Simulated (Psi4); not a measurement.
# Geometry relaxation, with input and output: CH5FOSi (part 1 of 2)

CH5FOSi, SMILES C[SiH](O)F, computed with PBE0/def2-TZVP, RKS, dispersion D4 (Psi4 1.11).

The geometry comes from this level: PBE0-D4/def2-TZVP (4 decimals).

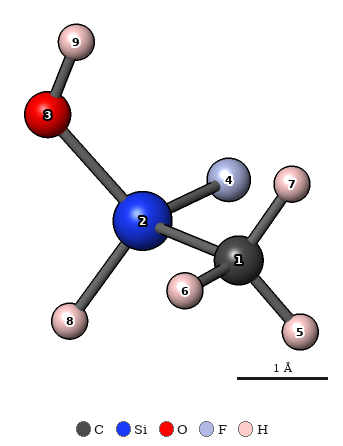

The input geometry (ball-and-stick view, seen at a tilt; atoms are numbered from 1 in the order of the input). Bond lengths as drawn: C–H 1.09 Å, C–Si 1.85 Å, F–Si 1.60 Å, H–O 0.96 Å, H–Si 1.48 Å and O–Si 1.63 Å.

## Input (job.py)
```python
import psi4
from rdkit import Chem

psi4.set_memory('1600 MB')
psi4.set_num_threads(1)
psi4.core.set_output_file('output.dat', False)

rd = Chem.SDMolSupplier('ch5fosi.sdf', removeHs=False, sanitize=False)[0]
xyz = rd.GetConformer().GetPositions()
atoms = '\n'.join(f'{a.GetSymbol()} {x:.4f} {y:.4f} {z:.4f}' for a, (x, y, z) in zip(rd.GetAtoms(), xyz))
geom = psi4.geometry('0 1\n' + atoms + '')

psi4.set_options({
    'basis': 'def2-TZVP',
    'reference': 'rks',
    'geom_maxiter': 60,
})

e_tot, wfn = psi4.optimize('pbe0-d4', return_wfn=True)
print(f'total energy {e_tot:.8f} hartree = {e_tot * 27.211386:.5f} eV')
geom.save_xyz_file('final.xyz', False)
```

## File ch5fosi.sdf
```

     RDKit          3D

  9  8  0  0  0  0  0  0  0  0999 V2000
   -1.0592    0.3827    0.2021 C   0  0  0  0  0  0  0  0  0  0  0  0
    0.5987   -0.0594   -0.4917 Si  0  0  1  0  0  4  0  0  0  0  0  0
    1.6998   -0.4260    0.6588 O   0  0  0  0  0  0  0  0  0  0  0  0
    0.3861   -1.3192   -1.4572 F   0  0  0  0  0  0  0  0  0  0  0  0
   -1.7593    0.6242   -0.6015 H   0  0  0  0  0  0  0  0  0  0  0  0
   -0.9821    1.2517    0.8601 H   0  0  0  0  0  0  0  0  0  0  0  0
   -1.4840   -0.4450    0.7767 H   0  0  0  0  0  0  0  0  0  0  0  0
    1.2140    1.0180   -1.2926 H   0  0  0  0  0  0  0  0  0  0  0  0
    1.4746   -1.0731    1.3282 H   0  0  0  0  0  0  0  0  0  0  0  0
  2  1  1  0
  3  2  1  0
  4  2  1  0
  5  1  1  0
  6  1  1  0
  7  1  1  0
  2  8  1  6
  9  3  1  0
M  END
$$$$
```

Machine: 1 thread of Intel Xeon (Granite Rapids), 64 GiB of memory available, shared host.

Launched with:
```bash
python job.py
```

## The program's output
```
gradient() will perform analytic gradient computation.

   => Loading Basis Set <=

    Name: DEF2-TZVP
    Role: ORBITAL
    Keyword: BASIS

   => PBE0-D4(BJ,EEQ)ATM: Empirical Dispersion <=

        a1 =       0.400856
        a2 =       5.029288
       alp =      16.000000
        s6 =       1.000000
        s8 =       1.200655
        s9 =       1.000000
        ga =       3.000000
        gc =       2.000000
        wf =       6.000000

         ---------------------------------------------------------
                                   SCF
                              RKS Reference
                        1 Threads,   1525 MiB Core
         ---------------------------------------------------------

  ==> Geometry <==

    Molecular point group: c1
    Full point group: C1

    Geometry (in Angstrom), charge = 0, multiplicity = 1:

       Center              X                  Y                   Z               Mass
    ------------   -----------------  -----------------  -----------------  -----------------
         C           -1.521820815283     0.727152043764     0.544544871971    12.000000000000
         SI           0.136079184717     0.285052043764    -0.149255128029    27.976926534650
         O            1.237179184717    -0.081547956236     1.001244871971    15.994914619570
         F           -0.076520815283    -0.974747956236    -1.114755128029    18.998403162730
         H           -2.221920815283     0.968652043764    -0.259055128029     1.007825032230
         H           -1.444720815283     1.596152043764     1.202544871971     1.007825032230
         H           -1.946620815283    -0.100547956236     1.119144871971     1.007825032230
         H            0.751379184717     1.362452043764    -0.950155128029     1.007825032230
         H            1.011979184717    -0.728647956236     1.670644871971     1.007825032230

  Running in c1 symmetry.

  Rotational constants: A =      0.22121  B =      0.20108  C =      0.12319 [cm^-1]
  Rotational constants: A =   6631.73876  B =   6028.23381  C =   3693.13416 [MHz]
  Nuclear repulsion =  183.330196203869292

  Charge       = 0
  Multiplicity = 1
  Electrons    = 42
  Nalpha       = 21
  Nbeta        = 21

  ==> Algorithm <==

  SCF Algorithm Type is DF.
  DIIS enabled.
  MOM disabled.
  Fractional occupation disabled.
  Guess Type is SAD.
  Energy threshold   = 1.00e-08
  Density threshold  = 1.00e-08
  Integral threshold = 1.00e-12

  ==> Primary Basis <==

  Basis Set: DEF2-TZVP
    Blend: DEF2-TZVP
    Number of shells: 66
    Number of basis functions: 160
    Number of Cartesian functions: 180
    Spherical Harmonics?: true
    Max angular momentum: 3

  ==> DFT Potential <==

   => LibXC <=

    Version 7.1.2

   => Composite Functional: PBE0-D4BJEEQATM <=

    PBE0-d4bjeeqatm Hyb-GGA Exchange-Correlation Functional

    Deriv               =              1
    GGA                 =           TRUE
    Meta                =          FALSE

    Exchange Hybrid     =           TRUE
    MP2 Hybrid          =          FALSE

   => Exchange Functionals <=

    0.7500   Perdew, Burke & Ernzerhof

   => Exact (HF) Exchange <=

    0.2500               HF

   => Correlation Functionals <=

    1.0000   Perdew, Burke & Ernzerhof

   => LibXC Density Thresholds  <==

    XC_HYB_GGA_XC_PBEH:  1.00E-15

   => Molecular Quadrature <=

    Radial Scheme          =       TREUTLER
    Pruning Scheme         =           NONE
    Nuclear Scheme         =       TREUTLER

    Blocking Scheme        =         OCTREE
    BS radius alpha        =              1
    Pruning alpha          =              1
    Radial Points          =             75
    Spherical Points       =            302
    Total Points           =         194704
    Total Blocks           =           1470
    Max Points             =            256
    Max Functions          =            157
    Weights Tolerance      =       1.00E-15

   => Loading Basis Set <=

    Name: (DEF2-TZVP AUX)
    Role: JKFIT
    Keyword: DF_BASIS_SCF

  ==> Integral Setup <==

  DFHelper Memory: AOs need 0.091 GiB; user supplied 0.460 GiB.
  SCF_SUBTYPE=INCORE selected. In-core MEM_DF algorithm will be used.
  Using in-core AOs.

  ==> MemDFJK: Density-Fitted J/K Matrices <==

    J tasked:                   Yes
    K tasked:                   Yes
    wK tasked:                   No
    Memory [MiB]:               470
    Algorithm:                 Core
    Schwarz Cutoff:           1E-12
    Mask sparsity (%):       1.6641
    Fitting Condition:        1E-10

   => Auxiliary Basis Set <=

  Basis Set: (DEF2-TZVP AUX)
    Blend: DEF2-UNIVERSAL-JKFIT
    Number of shells: 143
    Number of basis functions: 447
    Number of Cartesian functions: 530
    Spherical Harmonics?: true
    Max angular momentum: 4

  Cached 100.0% of DFT collocation blocks in 0.658 [GiB].

  Minimum eigenvalue in the overlap matrix is 1.1826871145E-03.
  Reciprocal condition number of the overlap matrix is 1.6807557440E-04.
    Using symmetric orthogonalization.

  ==> Pre-Iterations <==

  SCF Guess: Superposition of Atomic Densities via on-the-fly atomic UHF (no occupation information).

   -------------------------
    Irrep   Nso     Nmo
   -------------------------
     A        160     160
   -------------------------
    Total     160     160
   -------------------------

  ==> Iterations <==

                           Total Energy        Delta E     RMS |[F,P]|

   @DF-RKS iter SAD:  -504.86590406246080   -5.04866e+02   0.00000e+00
   @DF-RKS iter   1:  -505.18809719027018   -3.22193e-01   6.16508e-03 ADIIS/DIIS
   @DF-RKS iter   2:  -504.97174214199822    2.16355e-01   7.51079e-03 ADIIS/DIIS
   @DF-RKS iter   3:  -505.55521273546663   -5.83471e-01   1.04390e-03 ADIIS/DIIS
   @DF-RKS iter   4:  -505.56392580994174   -8.71307e-03   3.52375e-04 ADIIS/DIIS
   @DF-RKS iter   5:  -505.56527144976928   -1.34564e-03   6.14618e-05 DIIS
   @DF-RKS iter   6:  -505.56529347548877   -2.20257e-05   2.59962e-05 DIIS
   @DF-RKS iter   7:  -505.56529895337201   -5.47788e-06   4.91679e-06 DIIS
   @DF-RKS iter   8:  -505.56529913847692   -1.85105e-07   9.71254e-07 DIIS
   @DF-RKS iter   9:  -505.56529915049362   -1.20167e-08   1.59889e-07 DIIS
   @DF-RKS iter  10:  -505.56529915079352   -2.99906e-10   2.99611e-08 DIIS
   @DF-RKS iter  11:  -505.56529915080426   -1.07434e-11   5.05206e-09 DIIS
  Energy and wave function converged.

  ==> Post-Iterations <==

   Electrons on quadrature grid:
      Ntotal   =   42.0000041253 ; deviation = 4.125e-06

    Orbital Energies [Eh]
    ---------------------

    Doubly Occupied:

       1A    -66.279482     2A    -24.750300     3A    -19.215479
       4A    -10.214441     5A     -5.354751     6A     -3.690698
       7A     -3.688793     8A     -3.687129     9A     -1.209043
      10A     -1.042463    11A     -0.732931    12A     -0.588310
      13A     -0.519205    14A     -0.465875    15A     -0.455644
      16A     -0.436163    17A     -0.427308    18A     -0.412039
      19A     -0.382969    20A     -0.360844    21A     -0.326965

    Virtual:

      22A      0.026223    23A      0.050523    24A      0.056059
      25A      0.092836    26A      0.109170    27A      0.122567
      28A      0.126774    29A      0.144771    30A      0.191720
      31A      0.198710    32A      0.214880    33A      0.233725
      34A      0.252728    35A      0.260494    36A      0.307430
      37A      0.325522    38A      0.369503    39A      0.378787
      40A      0.406111    41A      0.428066    42A      0.457047
      43A      0.464178    44A      0.492400    45A      0.506268
      46A      0.529475    47A      0.541252    48A      0.587683
      49A      0.628388    50A      0.645168    51A      0.707800
      52A      0.717829    53A      0.747528    54A      0.758033
      55A      0.781393    56A      0.820099    57A      0.863899
      58A      0.961436    59A      0.970842    60A      0.984133
      61A      1.012399    62A      1.024947    63A      1.043185
      64A      1.057281    65A      1.096013    66A      1.150434
      67A      1.174777    68A      1.220342    69A      1.249326
      70A      1.314267    71A      1.333881    72A      1.370611
      73A      1.449865    74A      1.454348    75A      1.498860
      76A      1.527000    77A      1.575064    78A      1.592324
      79A      1.622287    80A      1.655946    81A      1.667159
      82A      1.755117    83A      1.850374    84A      1.863214
      85A      1.895035    86A      1.928245    87A      1.994318
      88A      2.042750    89A      2.057952    90A      2.071898
      91A      2.131664    92A      2.152235    93A      2.214065
      94A      2.256322    95A      2.313341    96A      2.341714
      97A      2.349204    98A      2.392712    99A      2.423559
     100A      2.441905   101A      2.484097   102A      2.571410
     103A      2.581539   104A      2.586483   105A      2.622114
     106A      2.670511   107A      2.758721   108A      2.800112
     109A      2.837350   110A      2.880688   111A      2.946993
     112A      3.129371   113A      3.140710   114A      3.250339
     115A      3.310563   116A      3.323391   117A      3.342983
     118A      3.381909   119A      3.412189   120A      3.457786
     121A      3.560114   122A      3.577295   123A      3.611452
     124A      3.761403   125A      3.853215   126A      4.107929
     127A      4.248134   128A      4.254953   129A      4.382543
     130A      5.153046   131A      5.159642   132A      5.218148
     133A      5.245101   134A      5.436159   135A      5.479191
     136A      6.206011   137A      6.279462   138A      6.376902
     139A      6.432970   140A      6.518589   141A      6.592664
     142A      6.625024   143A      6.853090   144A      6.896035
     145A      6.900431   146A      6.915777   147A      6.939916
     148A      6.959552   149A      7.023154   150A      7.056540
     151A      7.267498   152A      8.373718   153A      8.382573
     154A      8.617967   155A      8.650257   156A      8.811313
     157A     11.768581   158A     22.253317   159A     43.567029
     160A     57.038694

    Final Occupation by Irrep:
              A
    DOCC [    21 ]
    NA   [    21 ]
    NB   [    21 ]

  @DF-RKS Final Energy:  -505.56529915080426

   => Energetics <=

    Nuclear Repulsion Energy =            183.3301962038692920
    One-Electron Energy =               -1063.9704727006603662
    Two-Electron Energy =                 410.7194126233976590
    DFT Exchange-Correlation Energy =     -35.6399495617956816
    Empirical Dispersion Energy =          -0.0044857156151479
    VV10 Nonlocal Energy =                  0.0000000000000000
    Total Energy =                       -505.5652991508042646

Computation Completed

Properties will be evaluated at   0.000000,   0.000000,   0.000000 [a0]

Properties computed using the SCF density matrix

 Multipole Moments:

 ------------------------------------------------------------------------------------
     Multipole            Electronic (a.u.)      Nuclear  (a.u.)        Total (a.u.)
 ------------------------------------------------------------------------------------

 L = 1.  Multiply by 2.5417464519 to convert [e a0] to [Debye]
 Dipole X            :          3.0008610           -3.5280700           -0.5272090
 Dipole Y            :         -3.7289105            3.8296922            0.1007817
 Dipole Z            :         -2.9889205            3.6622602            0.6733396
 Magnitude           :                                                    0.8610996

 ------------------------------------------------------------------------------------

	total time  =         11 seconds =       0.18 minutes

         ------------------------------------------------------------
                                   SCF GRAD
         ------------------------------------------------------------
```

The Psi4 run behind this (9 atoms in its input) took 15 s (wall time) on one thread of Intel Xeon 6975P-C (Granite Rapids). The machine was shared with other jobs, which can slow a run.
